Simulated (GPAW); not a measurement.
# Collinear magnetic orders of 1 ML Co on Nb(110), 3 substrate layers with GPAW, part 2 of 2

A self-consistent run ends on one state, which hangs on the start. Several orders of 1 ML Co on Nb(110), 3 substrate layers are started in GPAW and their energies compared.

GPAW 26.7.0; PBE; plane waves with GPAW's PAW setups, scalar-relativistic.

So far, largest spin moment in the augmentation sphere (μB): step 2 (run 1 (ferro +)) 1.70.

### 3. Start 2: antiferro q=(0,1/2,0) +-

Another pattern of signs weighs the neighbour shells otherwise.

This order needs a doubled cell of 8 atoms. Its mesh is chosen so that both cells sample the same points.

order2.py

```python
import json
import numpy as np
from ase import Atoms
from ase.parallel import paropen, parprint
from gpaw import GPAW

atoms = Atoms(['Nb', 'Nb', 'Nb', 'Nb', 'Nb', 'Nb', 'Co', 'Co'],
    cell=[[1.66395, -2.353181, 0.0],
         [3.3279, 4.706362, 0.0],
         [0.0, 0.0, 20.821279]],
    scaled_positions=[[0.0, 0.0, 0.336195],
         [0.0, 0.5, 0.336195],
         [0.5, 0.25, 0.449213],
         [0.5, 0.75, 0.449213],
         [0.0, 0.0, 0.562231],
         [0.0, 0.5, 0.562231],
         [0.5, 0.25, 0.663805],
         [0.5, 0.75, 0.663805]],
    pbc=True,
    magmoms=[0.0, 0.0, 0.0, 0.0, 0.0, 0.0, 2.0, -2.0])
atoms.calc = GPAW(mode={'name': 'pw', 'ecut': 500},
    xc='PBE',
    kpts={'size': (12, 6, 1), 'gamma': True},
    occupations={'name': 'fermi-dirac', 'width': 0.05},
    convergence={'density': 1e-05, 'energy': 1e-05},
    maxiter=250,
    symmetry={'tolerance': 1e-4},
    txt='order2.txt')
e = atoms.get_potential_energy(force_consistent=True)
res = {'free_energy': e, 'energy_sigma0': atoms.get_potential_energy(), 'fermi_energy': atoms.calc.get_fermi_level()}
res['moments'] = atoms.get_magnetic_moments().tolist()
res['total'] = atoms.get_magnetic_moment()
parprint('site moments (muB):', np.round(res['moments'], 3))
parprint(f"total moment: {res['total']:.3f} muB")
parprint(f'free energy: {e:.6f} eV')
atoms.calc.write('order2.gpw')
with paropen('results.json', 'w') as f:
    json.dump(res, f)
```

Command:

```
> OMP_NUM_THREADS=1 mpirun -n 4 gpaw python order2.py > order2.log
```

Numbers of over 12 decimals in the logs are rounded to 6 here.

The log of the run:

```text
site moments (muB): [-0.    -0.     0.003 -0.003 -0.    -0.     1.62  -1.62 ]
total moment: 0.000 muB
free energy: -73.461778 eV

--- order2.txt ---
Input parameters:
  mode=PW(ecut=500),
  convergence={'density': 1e-05, 'energy': 1e-05},
  kpts=MonkhorstPack(size=(12, 6, 1), gamma=True),
  maxiter=250,
  occupations=Occupations(name='fermi-dirac', width=0.05),
  symmetry=Symmetry(tolerance=0.0001),
  xc=XC(name='PBE')

Diagonalizing LCAO Hamiltonian
Converting LCAO to pw mode

                 Co
           Co
             Nb

       Nb
                 Nb

           Nb
             Nb
       Nb

Atoms  # Å, Bohr magnetons
|   | symbol |        x |        y |         z |    initial magnetic moments |
|---|--------|----------|----------|-----------|-----------------------------|
| 0 |     Nb | 0.000000 | 0.000000 |  7.000010 | ( 0.0000,  0.0000,  0.0000) |
| 1 |     Nb | 1.663950 | 2.353181 |  7.000010 | ( 0.0000,  0.0000,  0.0000) |
| 2 |     Nb | 1.663950 | 0.000000 |  9.353189 | ( 0.0000,  0.0000,  0.0000) |
| 3 |     Nb | 3.327900 | 2.353181 |  9.353189 | ( 0.0000,  0.0000,  0.0000) |
| 4 |     Nb | 0.000000 | 0.000000 | 11.706369 | ( 0.0000,  0.0000,  0.0000) |
| 5 |     Nb | 1.663950 | 2.353181 | 11.706369 | ( 0.0000,  0.0000,  0.0000) |
| 6 |     Co | 1.663950 | 0.000000 | 13.821269 | ( 0.0000,  0.0000,  2.0000) |
| 7 |     Co | 3.327900 | 2.353181 | 13.821269 | ( 0.0000,  0.0000, -2.0000) |

Unit cell  # Å
| periodic |        x |         y |         z |   lengths |     angles |
|----------|----------|-----------|-----------|-----------|------------|
|      yes | 1.663950 | -2.353181 |  0.000000 |  2.882046 |  90.000000 |
|      yes | 3.327900 |  4.706362 |  0.000000 |  5.764092 |  90.000000 |
|      yes | 0.000000 |  0.000000 | 20.821279 | 20.821279 | 109.471229 |

Number of symmetries: 1

BZ-sampling:
  Number of BZ points: 72
  Number of IBZ points: 38

  Monkhorst-Pack size: [12, 6, 1]
  Monkhorst-Pack shift: [0.041667, 0.083333, 0.0]

Plane wave coefficients: 8311
Cutoff: 500.0 eV

Spin-components: 2 (collinear spins)
Bands:           62
Projectors:      48
Spin-degeneracy: 1
Datatype:        complex128

Parallelization:
  kpt:    4
  domain: 1
  band:   1

Density:
  Valence electrons: 96.0
  Components: 2
  Grid points: [ 15  30 108]
  Charge: 0.0  # |e|

Potential:
  Grid points: [ 15  30 108]

[... setups left out ...]
Reference energy: -699242.306546  # eV

eigensolver:
  PPCG
  Converge bands: occupied
  niter=2

density mixing:
  MSR1-Mixer
  Pratt-step length: 0.05
  Maximum mixing coefficient: 0.75
  Old densities: 10
  SVD Regularization: 0.005
  Good broyden scale: 1.0
  Trust region scale: 1.0
  Backstep threshold: 4.0
  History deletion threshold: 6.0
  Fourier metric: weight=20.0, sigma=0.015

occupation numbers:
  Fermi-Dirac:
    width: 0.0500  # eV

poisson solver:
  ecut: 4000.0  # eV

xc functional:
  name: PBE with 2 nearest neighbor stencil

convergence criteria:
- Maximum integral of absolute [dens]ity change: 1e-05 electrons / valence electron
- Maximum [total energy] change in last 3 cyles: 1e-05 eV / valence electron
- Maximum integral of absolute [eigenst]ate change: 4e-08 eV^2 / valence electron
maximum number of iterations: 250

SCF iterations
|iter     |      energy | eigst |  dens |  magmom |
|---------|-------------|-------|-------|---------|
|iter:   1|       0s |  -81.426763 | +0.18 |       |  +0.0000|
|iter:   2|      15s |  -95.520948 | -0.39 | -0.77 |  -0.0000|
|iter:   3|      30s |  -78.328571 | -0.60 | -0.63 |  -0.0000|
|iter:   4|      45s |  -76.369626 | -1.07 | -0.86 |  -0.0000|
|iter:   5|      60s |  -75.440985 | -1.58 | -1.02 |  -0.0000|
|iter:   6|      75s |  -74.761556 | -1.41 | -1.13 |  -0.0000|
|iter:   7|      89s |  -73.637965 | -1.29 | -1.13 |  -0.0000|
|iter:   8|     104s |  -73.474262 | -1.81 | -1.41 |  +0.0000|
|iter:   9|     118s |  -73.578215 | -1.79 | -1.53 |  -0.0000|
|iter:  10|     133s |  -73.403634 | -2.01 | -1.52 |  +0.0000|
[... 12 iterations left out ...]
|iter:  23|     322s |  -73.418295c| -5.86 | -3.97 |  -0.0000|
|iter:  24|     336s |  -73.418297c| -5.96 | -3.59 |  -0.0000|
|iter:  25|     351s |  -73.418295c| -6.92 | -4.26 |  +0.0000|
|iter:  26|     365s |  -73.418297c| -7.31 | -4.56 |  +0.0000|
|iter:  27|     380s |  -73.418298c| -7.23 | -4.81 |  -0.0000|
|iter:  28|     395s |  -73.418299c| -7.37 | -4.36 |  +0.0000|
|iter:  29|     409s |  -73.418296c| -7.32 | -4.74 |  +0.0000|
|iter:  30|     424s |  -73.418296c| -7.42c| -3.99 |  -0.0000|
|iter:  31|     438s |  -73.418295c| -7.88c| -4.44 |  +0.0000|
|iter:  32|     445s |  -73.418298c| -8.53c| -5.03c|  +0.0000|

Converged in 32 steps
Energy contributions relative to reference atoms: (reference = -699242.306546)

Energy contributions:
  Kinetic:         -22.997551
  Coulomb:          -7.616437
  Zero:             -0.092282
  External:          0.000000
  Xc:              -42.668548
  Entropy:          -0.086960
  Spinorbit:         0.000000
  ----------------------------
  Free energy:     -73.461778
  Extrapolated:    -73.418298

dipole moment: (-48.720998, -0.000004, 0.084491)  # |e|*Ang

Total magnetic moment: (0.000000, 0.000000, 0.000004)

Local magnetic moments
|        x |        y |         z |
|----------|----------|-----------|
| 0.000000 | 0.000000 | -0.000000 |  # Nb   0
| 0.000000 | 0.000000 | -0.000000 |  # Nb   1
| 0.000000 | 0.000000 |  0.002711 |  # Nb   2
| 0.000000 | 0.000000 | -0.002711 |  # Nb   3
| 0.000000 | 0.000000 | -0.000000 |  # Nb   4
| 0.000000 | 0.000000 | -0.000000 |  # Nb   5
| 0.000000 | 0.000000 |  1.619697 |  # Co   6
| 0.000000 | 0.000000 | -1.619694 |  # Co   7

Fermi level: 2.111
Eigenvalues  # (at kpt = [-0.000, 0.000, 0.000])
| band index |      eig [eV] | occ [0-1] |      eig [eV] | occ [0-1] |
|------------|---------------|-----------|---------------|-----------|
|          0 |       -52.582 |     1.000 |       -52.582 |     1.000 |
|        ... |               |           |               |           |
|         39 |         0.715 |     1.000 |         0.715 |     1.000 |
|         40 |         1.073 |     1.000 |         1.073 |     1.000 |
|         41 |         1.268 |     1.000 |         1.268 |     1.000 |
|         42 |         1.332 |     1.000 |         1.332 |     1.000 |
|         43 |         1.673 |     1.000 |         1.673 |     1.000 |
|         44 |         1.769 |     0.999 |         1.769 |     0.999 |
|         45 |         1.905 |     0.984 |         1.905 |     0.984 |
|         46 |         2.030 |     0.836 |         2.030 |     0.836 |
|         47 |         2.187 |     0.180 |         2.187 |     0.180 |
|         48 |         2.366 |     0.006 |         2.366 |     0.006 |
|         49 |         2.541 |     0.000 |         2.541 |     0.000 |
|         50 |         2.780 |     0.000 |         2.780 |     0.000 |
|         51 |         2.930 |     0.000 |         2.930 |     0.000 |
|         52 |         3.033 |     0.000 |         3.033 |     0.000 |
|         53 |         3.085 |     0.000 |         3.085 |     0.000 |
|         54 |         3.543 |     0.000 |         3.543 |     0.000 |
|        ... |               |           |               |           |
|         61 |         5.193 |     0.000 |         5.193 |     0.000 |

No gap
No difference between direct/indirect transitions
```

Wall time 7.9 min (4 MPI ranks of Intel Xeon 6975P-C (Granite Rapids), shared host); peak memory 1.9 GiB.

Spin moment in the augmentation sphere by atom:

```csv
atom,spin moment in the augmentation sphere (μB)
Nb1,0.00
Nb2,0.00
Nb3,0.00
Nb4,0.00
Nb5,0.00
Nb6,0.00
Co7,1.62
Co8,-1.62
```

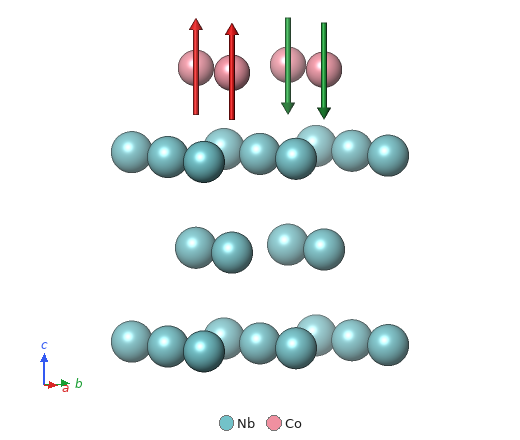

Spin moment in the augmentation sphere as arrows, the longest 1.62 μB. Up and down stand for the sign. Arrows give size and sign along the axis of quantisation, drawn up and down the page. The two directions have two colours. 2×1×1 cells are drawn. Some periodic images of atoms are drawn too.

This step gave:

- magnetization: 0 μB
- final state: antiferromagnetic

It lies 82.2 meV a seeded atom over the first start, and its largest moment is 1.62 μB against 1.70 μB.

### 4. Run 3 (antiferro q=(1/2,1/2,0) +-)

Another pattern of signs weighs the neighbour shells otherwise.

The cell is doubled to 8 atoms to hold this order. Its mesh is chosen so that both cells sample the same points.

order3.py

```python
import json
import numpy as np
from ase import Atoms
from ase.parallel import paropen, parprint
from gpaw import GPAW

atoms = Atoms(['Nb', 'Nb', 'Nb', 'Nb', 'Nb', 'Nb', 'Co', 'Co'],
    cell=[[3.3279, -4.706362, 0.0],
         [3.3279, 0.0, 0.0],
         [0.0, 0.0, 20.821279]],
    scaled_positions=[[0.0, 0.0, 0.336195],
         [0.5, 0.0, 0.336195],
         [0.0, 0.5, 0.449213],
         [0.5, 0.5, 0.449213],
         [0.0, 0.0, 0.562231],
         [0.5, 0.0, 0.562231],
         [0.0, 0.5, 0.663805],
         [0.5, 0.5, 0.663805]],
    pbc=True,
    magmoms=[0.0, 0.0, 0.0, 0.0, 0.0, 0.0, 2.0, -2.0])
atoms.calc = GPAW(mode={'name': 'pw', 'ecut': 500},
    xc='PBE',
    kpts={'size': (6, 12, 1), 'gamma': True},
    occupations={'name': 'fermi-dirac', 'width': 0.05},
    convergence={'density': 1e-05, 'energy': 1e-05},
    maxiter=250,
    symmetry={'tolerance': 1e-4},
    txt='order3.txt')
e = atoms.get_potential_energy(force_consistent=True)
res = {'free_energy': e, 'energy_sigma0': atoms.get_potential_energy(), 'fermi_energy': atoms.calc.get_fermi_level()}
res['moments'] = atoms.get_magnetic_moments().tolist()
res['total'] = atoms.get_magnetic_moment()
parprint('site moments (muB):', np.round(res['moments'], 3))
parprint(f"total moment: {res['total']:.3f} muB")
parprint(f'free energy: {e:.6f} eV')
atoms.calc.write('order3.gpw')
with paropen('results.json', 'w') as f:
    json.dump(res, f)
```

Command:

```
> OMP_NUM_THREADS=1 mpirun -n 4 gpaw python order3.py > order3.log
```

The log of the run:

```text
site moments (muB): [ 0.02  -0.02  -0.011  0.011 -0.137  0.137  1.552 -1.552]
total moment: 0.000 muB
free energy: -73.373661 eV

--- order3.txt ---
Input parameters:
  mode=PW(ecut=500),
  convergence={'density': 1e-05, 'energy': 1e-05},
  kpts=MonkhorstPack(size=(6, 12, 1), gamma=True),
  maxiter=250,
  occupations=Occupations(name='fermi-dirac', width=0.05),
  symmetry=Symmetry(tolerance=0.0001),
  xc=XC(name='PBE')
[...]
|         42 |         1.510 |     1.000 |         1.510 |     1.000 |
[...]
|         52 |         3.166 |     0.000 |         3.166 |     0.000 |
|         53 |         3.542 |     0.000 |         3.542 |     0.000 |
|         54 |         3.878 |     0.000 |         3.878 |     0.000 |
|        ... |               |           |               |           |
|         61 |         5.170 |     0.000 |         5.169 |     0.000 |

No gap
No difference between direct/indirect transitions

[key lines of the parts left out:]
Free energy:     -73.373661
Converged in 37 steps
dipole moment: (-94.169836, 64.273077, 0.071935)  # |e|*Ang
Fermi level: 2.093
```

Elapsed: 11 min, on 4 MPI ranks; peak memory 2 GiB; 44 min of CPU time.

Spin moment in the augmentation sphere by atom:

```csv
atom,spin moment in the augmentation sphere (μB)
Nb1,0.02
Nb2,-0.02
Nb3,-0.01
Nb4,0.01
Nb5,-0.14
Nb6,0.14
Co7,1.55
Co8,-1.55
```

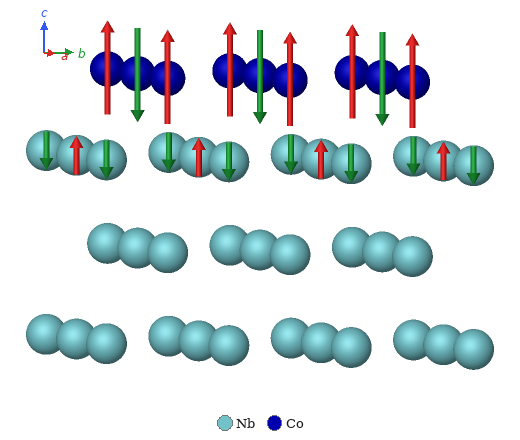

Spin moment in the augmentation sphere as arrows, the longest 1.55 μB. Up and down stand for the sign. Arrows give size and sign along the axis of quantisation, drawn up and down the page. Each arrow also spans its atom, so small moments look longer than they are. The two directions have two colours. 1×3×1 cells are drawn. Some periodic images of atoms are drawn too.

Read from the output:

```
magnetization : 0 μB
final state   : antiferromagnetic
```

It lies 126 meV a seeded atom over the first start, and its largest moment is 1.55 μB against 1.70 μB.

### 5. Run 4 (no spin polarisation)

This run holds no moments, which gives a state to set the others against.

nospin.py

```python
import json
import numpy as np
from ase import Atoms
from ase.parallel import paropen, parprint
from gpaw import GPAW

atoms = Atoms(['Nb', 'Nb', 'Nb', 'Co'],
    cell=[[1.66395, -2.353181, 0.0],
         [1.66395, 2.353181, 0.0],
         [0.0, 0.0, 20.821279]],
    scaled_positions=[[0.0, 0.0, 0.336195],
         [0.5, 0.5, 0.449213],
         [0.0, 0.0, 0.562231],
         [0.5, 0.5, 0.663805]],
    pbc=True)
atoms.calc = GPAW(mode={'name': 'pw', 'ecut': 500},
    xc='PBE',
    kpts={'size': (12, 12, 1), 'gamma': True},
    occupations={'name': 'fermi-dirac', 'width': 0.05},
    convergence={'density': 1e-05, 'energy': 1e-05},
    maxiter=250,
    symmetry={'tolerance': 1e-4},
    txt='nospin.txt')
e = atoms.get_potential_energy(force_consistent=True)
res = {'free_energy': e, 'energy_sigma0': atoms.get_potential_energy(), 'fermi_energy': atoms.calc.get_fermi_level()}
parprint(f'free energy: {e:.6f} eV')
atoms.calc.write('nospin.gpw')
with paropen('results.json', 'w') as f:
    json.dump(res, f)
```

Command:

```
> OMP_NUM_THREADS=1 mpirun -n 4 gpaw python nospin.py > nospin.log
```

The log of the run:

```text
free energy: -36.535455 eV

--- nospin.txt ---
Input parameters:
  mode=PW(ecut=500),
  convergence={'density': 1e-05, 'energy': 1e-05},
  kpts=MonkhorstPack(size=(12, 12, 1), gamma=True),
  maxiter=250,
  occupations=Occupations(name='fermi-dirac', width=0.05),
  symmetry=Symmetry(tolerance=0.0001),
  xc=XC(name='PBE')

Diagonalizing LCAO Hamiltonian
Converting LCAO to pw mode

           Co

       Nb

           Nb

[...]
|          0 |       -52.735 |     2.000 |
|        ... |               |           |
|         17 |         0.734 |     2.000 |
|         18 |         1.239 |     2.000 |
|         19 |         1.247 |     2.000 |
|         20 |         1.358 |     2.000 |
[...]
|         29 |         4.501 |     0.000 |
|         30 |         4.662 |     0.000 |
|         31 |         4.708 |     0.000 |
|         32 |         5.095 |     0.000 |

No gap
No difference between direct/indirect transitions

[key lines of the parts left out:]
Free energy:     -36.535455
Converged in 21 steps
dipole moment: (-24.363751, -0.000000, 0.021400)  # |e|*Ang
Fermi level: 2.004
```

Wall time 47 s (4 MPI ranks); peak memory 0.93 GiB; 3.1 min of CPU time.

Numbers from this step:

```
final state : non-magnetic (no spin polarisation)
```

It lies 278 meV a seeded atom over the first start.

### 6. Ranking

These are free energies at a smearing of 0.05 eV, so its entropy term is in the differences. They are divided by the number of seeded atoms, so that cells of unlike size compare. Wavevectors q in the names are fractions of the reciprocal vectors of the first run's cell.

Orders:

```csv
start,final state,typed order kept,energy over the lowest (meV a seeded atom),largest site moment (μB),net moment (μB a primitive cell),mesh matched,CPU time (s)
ferro +,ferromagnetic,yes,0,1.7,1.596,yes,345.4
"antiferro q=(0,1/2,0) +-",antiferromagnetic,yes,82.24,1.62,0,yes,1893
"antiferro q=(1/2,1/2,0) +-",antiferromagnetic,yes,126.3,1.552,0,yes,2612
no spin polarisation,non-magnetic,-,277.7,0,0,yes,187.3
```

### 7. Outcome

| Item | Value |
| --- | --- |
| lowest state found | ferromagnetic (typed ferro +) |
| largest site moment | 1.70 μB |
| next state | antiferromagnetic, 82.2 meV a seeded atom higher |
| energy gained by spin polarisation | 278 meV a seeded atom |

The lowest state found is ferromagnetic, reached from the start ferro +, with moments up to 1.70 μB. The next state costs 82 meV a seeded atom. Only 4 starts are shown; other collinear patterns, canted and longer-period orders are not.

[Logs and program files are shortened in this print: banners, set-up blocks, solver, clock and traceback lines can be left out without a mark of their own.]

[Logs are printed without paths, hosts, clocks, repeated set-up lines and the standing remarks that a program may print on its own settings, such as how far it seeks lower states.]

[Hosts, paths, dates, database ids (printed as entryN), source tags and the programs' standing remarks are cut or masked in the printed files.]

[Where a cell is said to come from a database of computed structures, the database is the Materials Project.]
